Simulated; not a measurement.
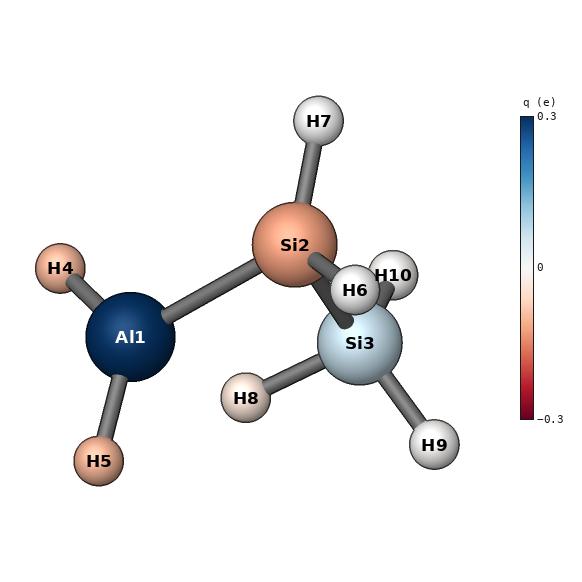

Atoms are coloured by their Mulliken charges. The geometry was computed by an optimisation with PBE-D4/def2-SVP. No frequency run is at hand to confirm it as a minimum. Level of theory: RKS PBE-D4/def2-SVP.

List the Mulliken charges.

| atom | value (e) |
| --- | --- |
| Al1 | 0.30 |
| Si2 | −0.12 |
| Si3 | 0.07 |
| H4 | −0.10 |
| H5 | −0.10 |
| H6 | 0.00 |
| H7 | 0.00 |
| H8 | −0.04 |
| H9 | 0.00 |
| H10 | 0.00 |

Mulliken values depend strongly on the basis set and can even reverse the polarity of a bond.

Time and hardware: the run behind this (10 atoms in its input) needed 18 s on 2 threads of Arm Neoverse V2. The host was shared with other jobs. The program was a development build.
